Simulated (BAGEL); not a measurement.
# HF/6-31G(d) (density fitting with qzvpp-jkfit, spherical functions) run of CH3BF2S (SMILES BSC(F)F)

Aim: the vertical ionisation energy of CH3BF2S at HF/6-31G* (density fitting with qzvpp-jkfit, spherical functions), from 2 runs. 

Program for the calculation: BAGEL 1.2.2.

**1. The structure to begin with**

The species is CH3BF2S (8 atoms), meant as a singlet with charge 0. SMILES: `BSC(F)F`. The shape is that of a GFN2-xTB optimisation. This is one conformer, not always the lowest.

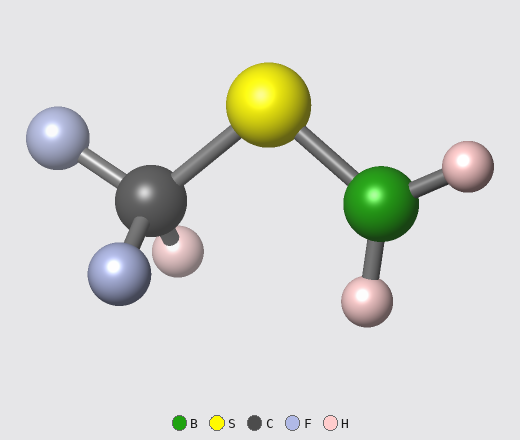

Viewed from a chosen angle; boron green, sulfur yellow, carbon dark grey, fluorine light blue, hydrogen pink.

**2. The energy at HF/6-31G(d) (density fitting with qzvpp-jkfit, spherical functions)**

File calc.json:

```json
{ "bagel" : [

{
  "title" : "molecule",
  "basis" : "6-31gs.json",
  "df_basis" : "qzvpp-jkfit",
  "angstrom" : true,
  "geometry" : [
    { "atom" : "B", "xyz" : [      -0.480510,       1.504240,      -0.202940 ] },
    { "atom" : "S", "xyz" : [       0.695110,       0.627570,       0.749790 ] },
    { "atom" : "C", "xyz" : [       0.365350,      -1.110430,       0.221870 ] },
    { "atom" : "F", "xyz" : [       1.128650,      -1.955040,       0.925480 ] },
    { "atom" : "F", "xyz" : [       0.677820,      -1.280120,      -1.074240 ] },
    { "atom" : "H", "xyz" : [      -1.215410,       0.927050,      -0.899610 ] },
    { "atom" : "H", "xyz" : [      -0.479540,       2.662310,      -0.089520 ] },
    { "atom" : "H", "xyz" : [      -0.691480,      -1.375590,       0.369160 ] }
  ]
},

{ "title" : "hf" },

{ "title" : "print", "file" : "orbitals.molden", "orbitals" : true }

]}
```

The basis set 6-31G* is read from a file made from the Basis Set Exchange's data (not shown).

Command:

```sh
$ BAGEL_NUM_THREADS=1 BAGEL calc.json > calc.out
```

The log of the run:

```text
* using 1 threads per process

  ===============================================================
  ===============================================================

  *** Geometry ***

  { "atom" : "B", "xyz" : [     -0.908032,      2.842602,     -0.383501 ] },
  { "atom" : "S", "xyz" : [      1.313568,      1.185935,      1.416898 ] },
  { "atom" : "C", "xyz" : [      0.690411,     -2.098409,      0.419274 ] },
  { "atom" : "F", "xyz" : [      2.132839,     -3.694490,      1.748904 ] },
  { "atom" : "F", "xyz" : [      1.280894,     -2.419076,     -2.030019 ] },
  { "atom" : "H", "xyz" : [     -2.296792,      1.751871,     -1.700017 ] },
  { "atom" : "H", "xyz" : [     -0.906199,      5.031037,     -0.169168 ] },
  { "atom" : "H", "xyz" : [     -1.306708,     -2.599488,      0.697611 ] },

  Number of auxiliary basis functions:      486

  Since a DF basis is specified, we compute 2- and 3-index integrals:
    o Being stored without compression. Storage requirement is 0.025 GB

  Number of basis functions:       80
  Number of electrons      :       48

    * METHOD: MOLECULE                             0.22

  *** RHF ***

  === Nuclear Repulsion ===
   222.0574744093

      * DIIS with orbital gradients will be used.

  === RHF iteration (6-31gs.json) ===
      0       -660.48369370          0.02012747           0.07
      1       -660.61269161          0.01301782           0.07
      2       -660.67740398          0.00148924           0.07
      3       -660.67949742          0.00025889           0.07
      4       -660.67957095          0.00009669           0.07
      5       -660.67958379          0.00002918           0.07
      6       -660.67958513          0.00000841           0.07
      7       -660.67958524          0.00000340           0.07
      8       -660.67958525          0.00000113           0.07
      9       -660.67958525          0.00000039           0.07
     10       -660.67958525          0.00000011           0.07
     11       -660.67958525          0.00000003           0.07
     12       -660.67958525          0.00000002           0.06
     13       -660.67958525          0.00000001           0.06
    * SCF iteration converged.

    * Permanent dipole moment:
           (    0.741576,    -0.235978,    -0.043383) a.u.

    * METHOD: HF                                   1.09

    * METHOD: PRINT                                0.01

  ===============================================================
```

Wall time 1.5 s (1 thread of Arm Neoverse V2, shared host); peak memory 0.11 GiB.

**3. The doublet cation**

File hf.json:

```json
{ "bagel": [

{
  "title": "molecule",
  "basis": "6-31gs.json",
  "df_basis": "qzvpp-jkfit",
  "angstrom": "true",
  "geometry": [
    { "atom": "B", "xyz": [   -0.480510,    1.504240,   -0.202940 ] },
    { "atom": "S", "xyz": [    0.695110,    0.627570,    0.749790 ] },
    { "atom": "C", "xyz": [    0.365350,   -1.110430,    0.221870 ] },
    { "atom": "F", "xyz": [    1.128650,   -1.955040,    0.925480 ] },
    { "atom": "F", "xyz": [    0.677820,   -1.280120,   -1.074240 ] },
    { "atom": "H", "xyz": [   -1.215410,    0.927050,   -0.899610 ] },
    { "atom": "H", "xyz": [   -0.479540,    2.662310,   -0.089520 ] },
    { "atom": "H", "xyz": [   -0.691480,   -1.375590,    0.369160 ] }
  ]
},
{
  "title": "uhf",
  "charge": 1,
  "nopen": 1
},
{
  "title": "print",
  "file": "orbitals.molden",
  "orbitals": "true"
}

]}
```

The basis set 6-31G* is read from a file made from the Basis Set Exchange's data (not shown).

Command:

```sh
$ BAGEL_NUM_THREADS=1 BAGEL hf.json > hf.out
```

The log of the run:

```text
* using 1 threads per process

  ===============================================================
  ===============================================================

  *** Geometry ***

  { "atom" : "B", "xyz" : [     -0.908032,      2.842602,     -0.383501 ] },
  { "atom" : "S", "xyz" : [      1.313568,      1.185935,      1.416898 ] },
  { "atom" : "C", "xyz" : [      0.690411,     -2.098409,      0.419274 ] },
  { "atom" : "F", "xyz" : [      2.132839,     -3.694490,      1.748904 ] },
  { "atom" : "F", "xyz" : [      1.280894,     -2.419076,     -2.030019 ] },
  { "atom" : "H", "xyz" : [     -2.296792,      1.751871,     -1.700017 ] },
  { "atom" : "H", "xyz" : [     -0.906199,      5.031037,     -0.169168 ] },
  { "atom" : "H", "xyz" : [     -1.306708,     -2.599488,      0.697611 ] },

  Number of auxiliary basis functions:      486

  Since a DF basis is specified, we compute 2- and 3-index integrals:
    o Being stored without compression. Storage requirement is 0.025 GB

  Number of basis functions:       80
  Number of electrons      :       48

    * METHOD: MOLECULE                             0.22

  *** Open-shell HF ***

  === Nuclear Repulsion ===
   222.0574744093

      * DIIS with orbital gradients will be used.

  === UHF iteration (6-31gs.json) ===
      0       -660.02578763          0.04561598           0.14
      1       -660.19668571          0.03080362           0.13
      2       -660.25963446          0.01983971           0.14
      3       -660.30038680          0.00208516           0.14
      4       -660.30535740          0.00125835           0.14
      5       -660.30807609          0.00104119           0.14
      6       -660.31125612          0.00081805           0.14
      7       -660.31374586          0.00061264           0.14
      8       -660.31561351          0.00040196           0.14
      9       -660.31616124          0.00027175           0.14
     10       -660.31643918          0.00015771           0.14
     11       -660.31652096          0.00008998           0.14
     12       -660.31653747          0.00004809           0.14
     13       -660.31654061          0.00002166           0.13
     14       -660.31654131          0.00001265           0.14
     15       -660.31654165          0.00000886           0.13
     16       -660.31654181          0.00000672           0.14
     17       -660.31654190          0.00000542           0.14
     18       -660.31654196          0.00000453           0.13
     19       -660.31654203          0.00000354           0.14
     20       -660.31654208          0.00000241           0.14
     21       -660.31654209          0.00000158           0.14
     22       -660.31654210          0.00000088           0.14
     23       -660.31654210          0.00000053           0.13
     24       -660.31654210          0.00000034           0.13
     25       -660.31654210          0.00000025           0.14
     26       -660.31654210          0.00000021           0.14
     27       -660.31654210          0.00000017           0.14
     28       -660.31654210          0.00000014           0.14
     29       -660.31654210          0.00000012           0.14
     30       -660.31654210          0.00000009           0.14
     31       -660.31654210          0.00000006           0.14
     32       -660.31654210          0.00000003           0.14
     33       -660.31654210          0.00000002           0.14
     34       -660.31654210          0.00000001           0.14
     35       -660.31654210          0.00000001           0.14
    * SCF iteration converged.

    * S^2 (UHF) is 0.7608

    * Permanent dipole moment:
           (    1.044615,    -1.834229,    -0.399040) a.u.

    * METHOD: UHF                                  5.09

    * METHOD: PRINT                                0.01

  ===============================================================
```

It took 5.7 s on 1 thread of Arm Neoverse V2, shared host; peak memory 0.11 GiB.

**4. What came out**

Level: HF/6-31G* (density fitting with qzvpp-jkfit, spherical functions).

| quantity | value |
| --- | --- |
| singlet CH3BF2S: total energy | -660.67959 Eh |
| singlet CH3BF2S: dipole moment | 1.98 D |
| singlet CH3BF2S: HOMO energy | -11.31 eV |
| singlet CH3BF2S: LUMO energy | 2.40 eV |
| singlet CH3BF2S: HOMO–LUMO gap | 13.70 eV |
| doublet cation: total energy | -660.31654 Eh |
| doublet cation: ⟨S²⟩ | 0.761 |
| vertical ionisation energy (to the doublet cation) | 9.879 eV |

What this shows: The vertical ionisation energy comes to 9.88 eV (228 kcal/mol). −ε(HOMO) before ionisation, 11.31 eV, is 1.43 eV above this ionisation energy.
